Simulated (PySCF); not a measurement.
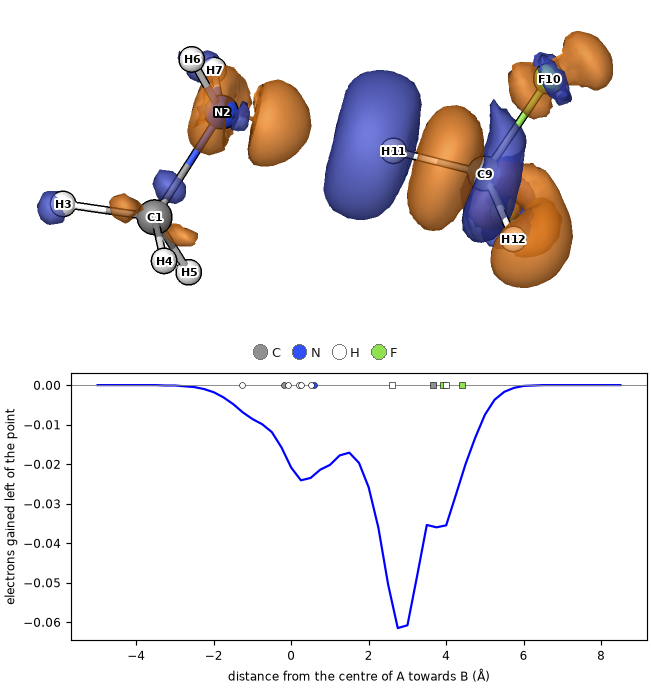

C$_{2}$H$_{7}$F$_{2}$N, SMILES `CN.FCF`. Density of the complex less the densities of the two fragments at the same geometry, ±0.006 e/Å³ (orange: gain, blue: loss). Fragment A: H5CN (atoms 1–7); fragment B: H2CF2. Below: the charge-displacement curve along the line of centres (A on the left).

PySCF calculation, TPSS/def2-TZVP, gas phase; geometry: GFN2-xTB.

Input script:

```python
import numpy as np
from pyscf import gto, scf, dft
from pyscf.scf import atom_ks, atom_hf
from scipy.linalg import block_diag
from pyscf.dispersion import dftd3

def solve(mol, dm0=None, hcore=None):
    mf = (dft.UKS if mol.spin else dft.RKS)(mol, xc='tpss')
    mf.grids.level = 3
    mf = mf.density_fit(auxbasis='def2-universal-jkfit')
    mf.conv_tol, mf.max_cycle = 1e-8, 80
    if hcore is not None:
        mf.get_hcore = lambda *args: hcore
    mf.kernel(dm0)
    if not mf.converged:
        mf = mf.newton().run(mf.mo_coeff, mf.mo_occ, max_cycle=30)
    assert mf.converged, 'SCF not converged'
    return mf

mol = gto.M(atom='''
C     -2.65723    -0.38200     0.24855
N     -1.77818     0.62775    -0.32493
H     -3.69464    -0.32504    -0.10421
H     -2.65504    -0.27027     1.33228
H     -2.26185    -1.36638     0.00081
H     -2.12181     1.55720    -0.10392
H     -1.76667     0.54244    -1.33677
F      1.50548    -1.14197    -0.35323
C      1.22047    -0.05807     0.40024
F      2.04513     0.93787     0.01214
H      0.17454     0.24438     0.21368
H      1.43782    -0.29925     1.44974
''', basis='def2-tzvp', charge=0, spin=0, verbose=4)
mol_a = gto.M(atom='''
C     -2.65723    -0.38200     0.24855
N     -1.77818     0.62775    -0.32493
H     -3.69464    -0.32504    -0.10421
H     -2.65504    -0.27027     1.33228
H     -2.26185    -1.36638     0.00081
H     -2.12181     1.55720    -0.10392
H     -1.76667     0.54244    -1.33677
ghost-F      1.50548    -1.14197    -0.35323
ghost-C      1.22047    -0.05807     0.40024
ghost-F      2.04513     0.93787     0.01214
ghost-H      0.17454     0.24438     0.21368
ghost-H      1.43782    -0.29925     1.44974
''', basis='def2-tzvp', charge=0, spin=0, verbose=4)
mol_b = gto.M(atom='''
ghost-C     -2.65723    -0.38200     0.24855
ghost-N     -1.77818     0.62775    -0.32493
ghost-H     -3.69464    -0.32504    -0.10421
ghost-H     -2.65504    -0.27027     1.33228
ghost-H     -2.26185    -1.36638     0.00081
ghost-H     -2.12181     1.55720    -0.10392
ghost-H     -1.76667     0.54244    -1.33677
F      1.50548    -1.14197    -0.35323
C      1.22047    -0.05807     0.40024
F      2.04513     0.93787     0.01214
H      0.17454     0.24438     0.21368
H      1.43782    -0.29925     1.44974
''', basis='def2-tzvp', charge=0, spin=0, verbose=4)
ab, a, b = solve(mol), solve(mol_a), solve(mol_b)
e_int = ab.e_tot - a.e_tot - b.e_tot
print('counterpoise-corrected interaction energy / kcal/mol', e_int * 627.5095)
def disp(atoms, charge):
    m = gto.M(atom=atoms, charge=charge, basis='sto-3g', spin=None, unit='Bohr', verbose=0)
    return dftd3.DFTD3Dispersion(m, xc='tpss', version='d3bj').get_dispersion()['energy']
e_disp = disp(mol._atom, mol.charge) - disp(mol._atom[:7], mol_a.charge) - disp(mol._atom[7:], mol_b.charge)
print('D3(BJ) part / kcal/mol', e_disp * 627.5095)
# spherically averaged free atoms, for the promolecule
atm = atom_ks.get_atm_nrks(mol, xc='tpss')
pro = block_diag(*[(atm[a[0]][2] * atm[a[0]][3]) @ atm[a[0]][2].T for a in mol._atom])
np.savez('result.npz', e_int=e_int, e_disp=e_disp, dm_a=a.make_rdm1(), dm_b=b.make_rdm1(), c=ab.mo_coeff, occ=ab.mo_occ, eps=ab.mo_energy, pro=pro, d=[f.dip_moment(verbose=0) for f in (ab, a, b)])
```

Run with:

```sh
OMP_NUM_THREADS=1 python input.py
```

The run took 4.9 min on 1 thread of Arm Neoverse N1 (shared host), peak memory 0.76 GiB.

Partitions, critical points and surface values were worked out afterwards from this run's density.

How is the density rearranged on binding?

Answer. Hirshfeld charges show 0.024 e passing from A to B. By Hirshfeld charges, electrons gather most on F8 (−0.013 e) and leave H11 most (+0.028 e); 0.10 e is displaced in all, which induces a dipole of 0.85 D.

What is the interaction energy, and which contacts carry it?

Answer. The counterpoise-corrected interaction energy of the frozen fragments is −1.2 kcal/mol without dispersion correction and −2.4 kcal/mol with D3(BJ). The pair geometry is semi-empirical, not a minimum at this level. Contacts: N2···H11, weak C–H hydrogen bond, 2.06 Å, ρ = 0.027 a.u. The pose is a local one from a semi-empirical search, not shown to be the most stable.
